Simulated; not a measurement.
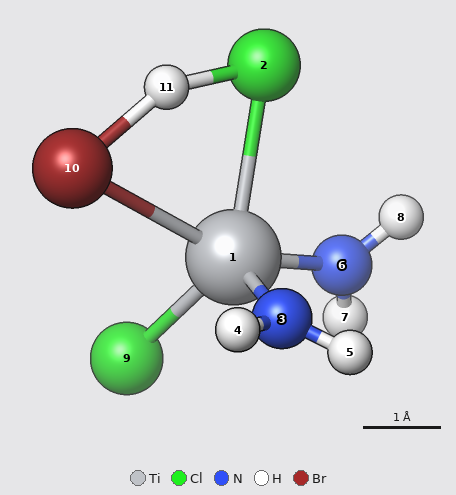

**Figure 1.** The starting structure (ball-and-stick view, seen at a tilt; atoms are numbered from 1 in the order of the input). Sticks mark near contacts. Bond lengths as drawn: Br–H 1.72 Å, Br–Ti 2.83 Å, Cl–H 1.53 Å, Cl–Ti 2.24 to 2.56 Å, H–N 1.00 to 1.01 Å and N–Ti 1.82 Å.

## Run report: TiN₂H₅BrCl₂, molecular dynamics (part 1 of 4)

System: TiN₂H₅BrCl₂.
Method: RHF/def2-SVP.

It belongs to a series of runs on one base structure; here: dynamics from the highest image of the converged band. Figures and captions count atoms from 1; the log counts them from 0 in places.

### Input file
```yaml
crystal:
  periodic: [false, false, false]
  atoms:
    - { symbol: Ti, position_ang: [0.05764, -0.233363, -0.092784] }
    - { symbol: Cl, position_ang: [0.133015, 0.292325, 2.411251] }
    - { symbol: "N", position_ang: [1.718016, -0.039074, -0.802443] }
    - { symbol: H, position_ang: [2.363553, -0.809188, -0.853589] }
    - { symbol: H, position_ang: [2.057875, 0.77369, -1.282212] }
    - { symbol: "N", position_ang: [-0.674604, 1.415324, -0.362877] }
    - { symbol: H, position_ang: [-1.32767, 1.59238, -1.106378] }
    - { symbol: H, position_ang: [-0.550045, 2.220669, 0.225124] }
    - { symbol: Cl, position_ang: [-1.291298, -1.404278, -1.442533] }
    - { symbol: Br, position_ang: [0.877114, -2.562079, 1.297997] }
    - { symbol: H, position_ang: [0.594103, -1.160004, 2.253345] }
basis:
  gaussian: { orbitals: def2-SVP }
hamiltonian:
  xc: hf
md:
  timestep: 0.5
  n_steps: 200
  ensemble: nve
  temperature: 300.0
  initial_velocities: maxwell_boltzmann
  seed: 3919
```

Run on 4 threads of Arm Neoverse V1, 24 GiB of memory available, shared host.

Launch command:
```bash
dft run input.yaml --threads 4 --pin off --max-ram 5120MiB --backend cpu --events-out ev --progress --plain --runs-dir out
```

### What the program printed
```
Engine: dft, aarch64-unknown-linux-gnu
Functional definition: HF
  exchange = exact_x
  correlation = 0
1669 factors; integrals over basis functions are off by at most 2.7e-4 eV
mean field evaluation 1: about -121107.8486 eV, gradient 6.0e1 eV
mean field evaluation 2: about -121107.9958 eV, gradient 6.0e1 eV
mean field evaluation 4: about -121117.0188 eV, gradient 7.9e0 eV
mean field evaluation 8: about -121117.2220 eV, gradient 8.8e-1 eV
mean field -121117.22645656 eV, -4450.9759760740 hartree, gradient 6.8e-5 eV, S^2 0.000000; 0 other end points of the search recorded, 0 dependent functions left out
the calculation of the forces begins
reference -121117.22645656 eV, -4450.9759760740 hartree; 55, 55 occupied and 97, 97 virtual orbitals, 1669 factors
md step     0: t =     0.00 fs  T =   300.0 K  F+E_penalty+E_count = -121117.22645656 eV  E_kin = 0.349002 eV  conserved = -121116.87745457 eV  (46 SCF iters)
these checks for a lower state are left out or cut short: starts, cluster_reference, orbital_swaps, neighbouring_geometries, increment
1669 factors; integrals over basis functions are off by at most 2.7e-4 eV
mean field evaluation 16: about -121117.0085 eV, gradient 6.2e-3 eV
mean field -121117.22347548 eV, -4450.9758665212 hartree, gradient 9.5e-6 eV, S^2 0.000000; 0 other end points of the search recorded, 0 dependent functions left out
the calculation of the forces begins
reference -121117.22347548 eV, -4450.9758665212 hartree; 55, 55 occupied and 97, 97 virtual orbitals, 1669 factors
md step     1: t =     0.50 fs  T =   297.5 K  F+E_penalty+E_count = -121117.22347548 eV  E_kin = 0.346093 eV  conserved = -121116.87738276 eV  (47 SCF iters)
[... from here on the SCF iterations and repeated set-up lines of each step are left out, up to the last step ...]
md step     2: t =     1.00 fs  T =   290.8 K  F+E_penalty+E_count = -121117.21549216 eV  E_kin = 0.338275 eV  conserved = -121116.87721721 eV  (46 SCF iters)
md step     3: t =     1.50 fs  T =   282.0 K  F+E_penalty+E_count = -121117.20504745 eV  E_kin = 0.328009 eV  conserved = -121116.87703893 eV  (48 SCF iters)
md step     4: t =     2.00 fs  T =   273.3 K  F+E_penalty+E_count = -121117.19490042 eV  E_kin = 0.317970 eV  conserved = -121116.87693063 eV  (44 SCF iters)
md step     5: t =     2.50 fs  T =   266.3 K  F+E_penalty+E_count = -121117.18675160 eV  E_kin = 0.309818 eV  conserved = -121116.87693367 eV  (45 SCF iters)
md step     6: t =     3.00 fs  T =   261.0 K  F+E_penalty+E_count = -121117.18060337 eV  E_kin = 0.303575 eV  conserved = -121116.87702802 eV  (44 SCF iters)
md step     7: t =     3.50 fs  T =   256.1 K  F+E_penalty+E_count = -121117.17505513 eV  E_kin = 0.297907 eV  conserved = -121116.87714847 eV  (45 SCF iters)
md step     8: t =     4.00 fs  T =   250.2 K  F+E_penalty+E_count = -121117.16829421 eV  E_kin = 0.291072 eV  conserved = -121116.87722179 eV  (44 SCF iters)
md step     9: t =     4.50 fs  T =   242.4 K  F+E_penalty+E_count = -121117.15921555 eV  E_kin = 0.282010 eV  conserved = -121116.87720525 eV  (44 SCF iters)
md step    10: t =     5.00 fs  T =   233.0 K  F+E_penalty+E_count = -121117.14810544 eV  E_kin = 0.271004 eV  conserved = -121116.87710119 eV  (44 SCF iters)
md step    11: t =     5.50 fs  T =   223.2 K  F+E_penalty+E_count = -121117.13660566 eV  E_kin = 0.259649 eV  conserved = -121116.87695635 eV  (44 SCF iters)
md step    12: t =     6.00 fs  T =   215.0 K  F+E_penalty+E_count = -121117.12698093 eV  E_kin = 0.250138 eV  conserved = -121116.87684249 eV  (44 SCF iters)
md step    13: t =     6.50 fs  T =   209.9 K  F+E_penalty+E_count = -121117.12101186 eV  E_kin = 0.244190 eV  conserved = -121116.87682174 eV  (44 SCF iters)
md step    14: t =     7.00 fs  T =   208.1 K  F+E_penalty+E_count = -121117.11904030 eV  E_kin = 0.242127 eV  conserved = -121116.87691369 eV  (43 SCF iters)
md step    15: t =     7.50 fs  T =   208.5 K  F+E_penalty+E_count = -121117.11967807 eV  E_kin = 0.242598 eV  conserved = -121116.87708041 eV  (44 SCF iters)
md step    16: t =     8.00 fs  T =   209.0 K  F+E_penalty+E_count = -121117.12039474 eV  E_kin = 0.243152 eV  conserved = -121116.87724317 eV  (44 SCF iters)
md step    17: t =     8.50 fs  T =   207.5 K  F+E_penalty+E_count = -121117.11872600 eV  E_kin = 0.241403 eV  conserved = -121116.87732287 eV  (44 SCF iters)
md step    18: t =     9.00 fs  T =   203.0 K  F+E_penalty+E_count = -121117.11348749 eV  E_kin = 0.236206 eV  conserved = -121116.87728110 eV  (44 SCF iters)
md step    19: t =     9.50 fs  T =   196.2 K  F+E_penalty+E_count = -121117.10536057 eV  E_kin = 0.228220 eV  conserved = -121116.87714103 eV  (44 SCF iters)
md step    20: t =    10.00 fs  T =   188.7 K  F+E_penalty+E_count = -121117.09653303 eV  E_kin = 0.219557 eV  conserved = -121116.87697574 eV  (46 SCF iters)
md step    21: t =    10.50 fs  T =   182.8 K  F+E_penalty+E_count = -121117.08956871 eV  E_kin = 0.212697 eV  conserved = -121116.87687138 eV  (44 SCF iters)
md step    22: t =    11.00 fs  T =   179.8 K  F+E_penalty+E_count = -121117.08608814 eV  E_kin = 0.209208 eV  conserved = -121116.87688014 eV  (47 SCF iters)
md step    23: t =    11.50 fs  T =   179.6 K  F+E_penalty+E_count = -121117.08596240 eV  E_kin = 0.208968 eV  conserved = -121116.87699469 eV  (46 SCF iters)
md step    24: t =    12.00 fs  T =   180.7 K  F+E_penalty+E_count = -121117.08742585 eV  E_kin = 0.210271 eV  conserved = -121116.87715455 eV  (45 SCF iters)
md step    25: t =    12.50 fs  T =   181.1 K  F+E_penalty+E_count = -121117.08800547 eV  E_kin = 0.210725 eV  conserved = -121116.87728049 eV  (46 SCF iters)
md step    26: t =    13.00 fs  T =   179.2 K  F+E_penalty+E_count = -121117.08574947 eV  E_kin = 0.208437 eV  conserved = -121116.87731294 eV  (46 SCF iters)
md step    27: t =    13.50 fs  T =   174.4 K  F+E_penalty+E_count = -121117.08015678 eV  E_kin = 0.202919 eV  conserved = -121116.87723775 eV  (46 SCF iters)
md step    28: t =    14.00 fs  T =   167.9 K  F+E_penalty+E_count = -121117.07240634 eV  E_kin = 0.195317 eV  conserved = -121116.87708914 eV  (46 SCF iters)
md step    29: t =    14.50 fs  T =   161.5 K  F+E_penalty+E_count = -121117.06481708 eV  E_kin = 0.187881 eV  conserved = -121116.87693602 eV  (46 SCF iters)
md step    30: t =    15.00 fs  T =   157.2 K  F+E_penalty+E_count = -121117.05977866 eV  E_kin = 0.182929 eV  conserved = -121116.87684938 eV  (35 SCF iters)
md step    31: t =    15.50 fs  T =   156.3 K  F+E_penalty+E_count = -121117.05864747 eV  E_kin = 0.181779 eV  conserved = -121116.87686810 eV  (34 SCF iters)
md step    32: t =    16.00 fs  T =   158.3 K  F+E_penalty+E_count = -121117.06114759 eV  E_kin = 0.184170 eV  conserved = -121116.87697803 eV  (34 SCF iters)
md step    33: t =    16.50 fs  T =   162.0 K  F+E_penalty+E_count = -121117.06559488 eV  E_kin = 0.188477 eV  conserved = -121116.87711761 eV  (34 SCF iters)
md step    34: t =    17.00 fs  T =   165.6 K  F+E_penalty+E_count = -121117.06984134 eV  E_kin = 0.192630 eV  conserved = -121116.87721152 eV  (35 SCF iters)
md step    35: t =    17.50 fs  T =   167.8 K  F+E_penalty+E_count = -121117.07244289 eV  E_kin = 0.195234 eV  conserved = -121116.87720861 eV  (35 SCF iters)
md step    36: t =    18.00 fs  T =   168.8 K  F+E_penalty+E_count = -121117.07344788 eV  E_kin = 0.196339 eV  conserved = -121116.87710907 eV  (35 SCF iters)
md step    37: t =    18.50 fs  T =   169.7 K  F+E_penalty+E_count = -121117.07438696 eV  E_kin = 0.197420 eV  conserved = -121116.87696739 eV  (35 SCF iters)
md step    38: t =    19.00 fs  T =   172.4 K  F+E_penalty+E_count = -121117.07743346 eV  E_kin = 0.200568 eV  conserved = -121116.87686590 eV  (36 SCF iters)
md step    39: t =    19.50 fs  T =   178.2 K  F+E_penalty+E_count = -121117.08413490 eV  E_kin = 0.207262 eV  conserved = -121116.87687271 eV  (35 SCF iters)
md step    40: t =    20.00 fs  T =   186.8 K  F+E_penalty+E_count = -121117.09437053 eV  E_kin = 0.217367 eV  conserved = -121116.87700338 eV  (46 SCF iters)
md step    41: t =    20.50 fs  T =   196.8 K  F+E_penalty+E_count = -121117.10611209 eV  E_kin = 0.228899 eV  conserved = -121116.87721269 eV  (45 SCF iters)
md step    42: t =    21.00 fs  T =   205.2 K  F+E_penalty+E_count = -121117.11613236 eV  E_kin = 0.238717 eV  conserved = -121116.87741580 eV  (46 SCF iters)
md step    43: t =    21.50 fs  T =   209.6 K  F+E_penalty+E_count = -121117.12131614 eV  E_kin = 0.243785 eV  conserved = -121116.87753081 eV  (46 SCF iters)
md step    44: t =    22.00 fs  T =   208.4 K  F+E_penalty+E_count = -121117.11994269 eV  E_kin = 0.242431 eV  conserved = -121116.87751166 eV  (46 SCF iters)
md step    45: t =    22.50 fs  T =   202.0 K  F+E_penalty+E_count = -121117.11239642 eV  E_kin = 0.235030 eV  conserved = -121116.87736606 eV  (47 SCF iters)
md step    46: t =    23.00 fs  T =   192.5 K  F+E_penalty+E_count = -121117.10103800 eV  E_kin = 0.223888 eV  conserved = -121116.87714976 eV  (45 SCF iters)
md step    47: t =    23.50 fs  T =   182.6 K  F+E_penalty+E_count = -121117.08932037 eV  E_kin = 0.212377 eV  conserved = -121116.87694330 eV  (46 SCF iters)
md step    48: t =    24.00 fs  T =   175.1 K  F+E_penalty+E_count = -121117.08052233 eV  E_kin = 0.203703 eV  conserved = -121116.87681910 eV  (45 SCF iters)
md step    49: t =    24.50 fs  T =   171.8 K  F+E_penalty+E_count = -121117.07662334 eV  E_kin = 0.199813 eV  conserved = -121116.87681016 eV  (48 SCF iters)
md step    50: t =    25.00 fs  T =   172.7 K  F+E_penalty+E_count = -121117.07778493 eV  E_kin = 0.200884 eV  conserved = -121116.87690060 eV  (36 SCF iters)
md step    51: t =    25.50 fs  T =   176.7 K  F+E_penalty+E_count = -121117.08261140 eV  E_kin = 0.205577 eV  conserved = -121116.87703451 eV  (45 SCF iters)
md step    52: t =    26.00 fs  T =   182.1 K  F+E_penalty+E_count = -121117.08902437 eV  E_kin = 0.211880 eV  conserved = -121116.87714426 eV  (45 SCF iters)
md step    53: t =    26.50 fs  T =   187.5 K  F+E_penalty+E_count = -121117.09531186 eV  E_kin = 0.218129 eV  conserved = -121116.87718299 eV  (46 SCF iters)
md step    54: t =    27.00 fs  T =   192.3 K  F+E_penalty+E_count = -121117.10084213 eV  E_kin = 0.223693 eV  conserved = -121116.87714897 eV  (44 SCF iters)
md step    55: t =    27.50 fs  T =   196.8 K  F+E_penalty+E_count = -121117.10608333 eV  E_kin = 0.228998 eV  conserved = -121116.87708582 eV  (46 SCF iters)
md step    56: t =    28.00 fs  T =   201.9 K  F+E_penalty+E_count = -121117.11193932 eV  E_kin = 0.234885 eV  conserved = -121116.87705418 eV  (46 SCF iters)
md step    57: t =    28.50 fs  T =   207.8 K  F+E_penalty+E_count = -121117.11883263 eV  E_kin = 0.241741 eV  conserved = -121116.87709189 eV  (44 SCF iters)
md step    58: t =    29.00 fs  T =   214.0 K  F+E_penalty+E_count = -121117.12614592 eV  E_kin = 0.248959 eV  conserved = -121116.87718699 eV  (45 SCF iters)
md step    59: t =    29.50 fs  T =   219.3 K  F+E_penalty+E_count = -121117.13244771 eV  E_kin = 0.255128 eV  conserved = -121116.87731998 eV  (45 SCF iters)
md step    60: t =    30.00 fs  T =   222.5 K  F+E_penalty+E_count = -121117.13618255 eV  E_kin = 0.258824 eV  conserved = -121116.87735834 eV  (44 SCF iters)
md step    61: t =    30.50 fs  T =   223.1 K  F+E_penalty+E_count = -121117.13684028 eV  E_kin = 0.259538 eV  conserved = -121116.87730246 eV  (44 SCF iters)
md step    62: t =    31.00 fs  T =   221.9 K  F+E_penalty+E_count = -121117.13533800 eV  E_kin = 0.258171 eV  conserved = -121116.87716656 eV  (44 SCF iters)
md step    63: t =    31.50 fs  T =   220.8 K  F+E_penalty+E_count = -121117.13382115 eV  E_kin = 0.256811 eV  conserved = -121116.87700989 eV  (44 SCF iters)
md step    64: t =    32.00 fs  T =   221.6 K  F+E_penalty+E_count = -121117.13474209 eV  E_kin = 0.257833 eV  conserved = -121116.87690912 eV  (45 SCF iters)
md step    65: t =    32.50 fs  T =   225.9 K  F+E_penalty+E_count = -121117.13966784 eV  E_kin = 0.262745 eV  conserved = -121116.87692240 eV  (44 SCF iters)
md step    66: t =    33.00 fs  T =   233.2 K  F+E_penalty+E_count = -121117.14839049 eV  E_kin = 0.271333 eV  conserved = -121116.87705731 eV  (44 SCF iters)
md step    67: t =    33.50 fs  T =   242.0 K  F+E_penalty+E_count = -121117.15881719 eV  E_kin = 0.281553 eV  conserved = -121116.87726449 eV  (44 SCF iters)
md step    68: t =    34.00 fs  T =   249.5 K  F+E_penalty+E_count = -121117.16771638 eV  E_kin = 0.290296 eV  conserved = -121116.87742030 eV  (44 SCF iters)
md step    69: t =    34.50 fs  T =   253.3 K  F+E_penalty+E_count = -121117.17223408 eV  E_kin = 0.294728 eV  conserved = -121116.87750593 eV  (45 SCF iters)
md step    70: t =    35.00 fs  T =   252.4 K  F+E_penalty+E_count = -121117.17107164 eV  E_kin = 0.293638 eV  conserved = -121116.87743392 eV  (44 SCF iters)
md step    71: t =    35.50 fs  T =   247.7 K  F+E_penalty+E_count = -121117.16542192 eV  E_kin = 0.288205 eV  conserved = -121116.87721690 eV  (45 SCF iters)
md step    72: t =    36.00 fs  T =   242.2 K  F+E_penalty+E_count = -121117.15870980 eV  E_kin = 0.281774 eV  conserved = -121116.87693583 eV  (44 SCF iters)
md step    73: t =    36.50 fs  T =   239.5 K  F+E_penalty+E_count = -121117.15531597 eV  E_kin = 0.278604 eV  conserved = -121116.87671148 eV  (45 SCF iters)
md step    74: t =    37.00 fs  T =   242.5 K  F+E_penalty+E_count = -121117.15871712 eV  E_kin = 0.282070 eV  conserved = -121116.87664674 eV  (44 SCF iters)
md step    75: t =    37.50 fs  T =   252.0 K  F+E_penalty+E_count = -121117.16990801 eV  E_kin = 0.293134 eV  conserved = -121116.87677430 eV  (46 SCF iters)
md step    76: t =    38.00 fs  T =   266.4 K  F+E_penalty+E_count = -121117.18691303 eV  E_kin = 0.309876 eV  conserved = -121116.87703706 eV  (45 SCF iters)
md step    77: t =    38.50 fs  T =   282.2 K  F+E_penalty+E_count = -121117.20565705 eV  E_kin = 0.328336 eV  conserved = -121116.87732061 eV  (45 SCF iters)
md step    78: t =    39.00 fs  T =   295.9 K  F+E_penalty+E_count = -121117.22172326 eV  E_kin = 0.344212 eV  conserved = -121116.87751127 eV  (45 SCF iters)
md step    79: t =    39.50 fs  T =   304.8 K  F+E_penalty+E_count = -121117.23210580 eV  E_kin = 0.354557 eV  conserved = -121116.87754894 eV  (45 SCF iters)
md step    80: t =    40.00 fs  T =   308.3 K  F+E_penalty+E_count = -121117.23615115 eV  E_kin = 0.358704 eV  conserved = -121116.87744725 eV  (46 SCF iters)
md step    81: t =    40.50 fs  T =   307.8 K  F+E_penalty+E_count = -121117.23536387 eV  E_kin = 0.358086 eV  conserved = -121116.87727808 eV  (45 SCF iters)
md step    82: t =    41.00 fs  T =   305.3 K  F+E_penalty+E_count = -121117.23231243 eV  E_kin = 0.355183 eV  conserved = -121116.87712981 eV  (46 SCF iters)
md step    83: t =    41.50 fs  T =   302.8 K  F+E_penalty+E_count = -121117.22926742 eV  E_kin = 0.352204 eV  conserved = -121116.87706344 eV  (45 SCF iters)
md step    84: t =    42.00 fs  T =   301.0 K  F+E_penalty+E_count = -121117.22725860 eV  E_kin = 0.350173 eV  conserved = -121116.87708598 eV  (45 SCF iters)
md step    85: t =    42.50 fs  T =   299.8 K  F+E_penalty+E_count = -121117.22595695 eV  E_kin = 0.348802 eV  conserved = -121116.87715472 eV  (45 SCF iters)
md step    86: t =    43.00 fs  T =   298.4 K  F+E_penalty+E_count = -121117.22432206 eV  E_kin = 0.347116 eV  conserved = -121116.87720568 eV  (44 SCF iters)
md step    87: t =    43.50 fs  T =   296.0 K  F+E_penalty+E_count = -121117.22157787 eV  E_kin = 0.344387 eV  conserved = -121116.87719085 eV  (44 SCF iters)
md step    88: t =    44.00 fs  T =   293.0 K  F+E_penalty+E_count = -121117.21795252 eV  E_kin = 0.340849 eV  conserved = -121116.87710400 eV  (45 SCF iters)
md step    89: t =    44.50 fs  T =   290.4 K  F+E_penalty+E_count = -121117.21476926 eV  E_kin = 0.337782 eV  conserved = -121116.87698705 eV  (44 SCF iters)
md step    90: t =    45.00 fs  T =   289.6 K  F+E_penalty+E_count = -121117.21380282 eV  E_kin = 0.336894 eV  conserved = -121116.87690901 eV  (44 SCF iters)
md step    91: t =    45.50 fs  T =   291.7 K  F+E_penalty+E_count = -121117.21622790 eV  E_kin = 0.339302 eV  conserved = -121116.87692560 eV  (44 SCF iters)
md step    92: t =    46.00 fs  T =   296.3 K  F+E_penalty+E_count = -121117.22177411 eV  E_kin = 0.344732 eV  conserved = -121116.87704254 eV  (44 SCF iters)
md step    93: t =    46.50 fs  T =   302.1 K  F+E_penalty+E_count = -121117.22864615 eV  E_kin = 0.351439 eV  conserved = -121116.87720667 eV  (44 SCF iters)
md step    94: t =    47.00 fs  T =   306.9 K  F+E_penalty+E_count = -121117.23434062 eV  E_kin = 0.357008 eV  conserved = -121116.87733262 eV  (44 SCF iters)
md step    95: t =    47.50 fs  T =   309.1 K  F+E_penalty+E_count = -121117.23695397 eV  E_kin = 0.359606 eV  conserved = -121116.87734801 eV  (44 SCF iters)
md step    96: t =    48.00 fs  T =   308.6 K  F+E_penalty+E_count = -121117.23628725 eV  E_kin = 0.359054 eV  conserved = -121116.87723305 eV  (44 SCF iters)
md step    97: t =    48.50 fs  T =   307.0 K  F+E_penalty+E_count = -121117.23414883 eV  E_kin = 0.357116 eV  conserved = -121116.87703310 eV  (44 SCF iters)
md step    98: t =    49.00 fs  T =   306.7 K  F+E_penalty+E_count = -121117.23365096 eV  E_kin = 0.356810 eV  conserved = -121116.87684049 eV  (44 SCF iters)
md step    99: t =    49.50 fs  T =   310.3 K  F+E_penalty+E_count = -121117.23778292 eV  E_kin = 0.361031 eV  conserved = -121116.87675155 eV  (35 SCF iters)
md step   100: t =    50.00 fs  T =   319.0 K  F+E_penalty+E_count = -121117.24793089 eV  E_kin = 0.371114 eV  conserved = -121116.87681736 eV  (44 SCF iters)
md step   101: t =    50.50 fs  T =   331.9 K  F+E_penalty+E_count = -121117.26309096 eV  E_kin = 0.386074 eV  conserved = -121116.87701666 eV  (44 SCF iters)
md step   102: t =    51.00 fs  T =   346.3 K  F+E_penalty+E_count = -121117.28018774 eV  E_kin = 0.402921 eV  conserved = -121116.87726719 eV  (43 SCF iters)
md step   103: t =    51.50 fs  T =   359.2 K  F+E_penalty+E_count = -121117.29533389 eV  E_kin = 0.417867 eV  conserved = -121116.87746670 eV  (44 SCF iters)
md step   104: t =    52.00 fs  T =   367.8 K  F+E_penalty+E_count = -121117.30540824 eV  E_kin = 0.427868 eV  conserved = -121116.87753975 eV  (44 SCF iters)
md step   105: t =    52.50 fs  T =   371.1 K  F+E_penalty+E_count = -121117.30923181 eV  E_kin = 0.431764 eV  conserved = -121116.87746802 eV  (44 SCF iters)
```

Timing: the run behind this (11 atoms in its input) took 9.6 min on 4 threads of Arm Neoverse V1. The machine was shared with other jobs. The program was a development build.
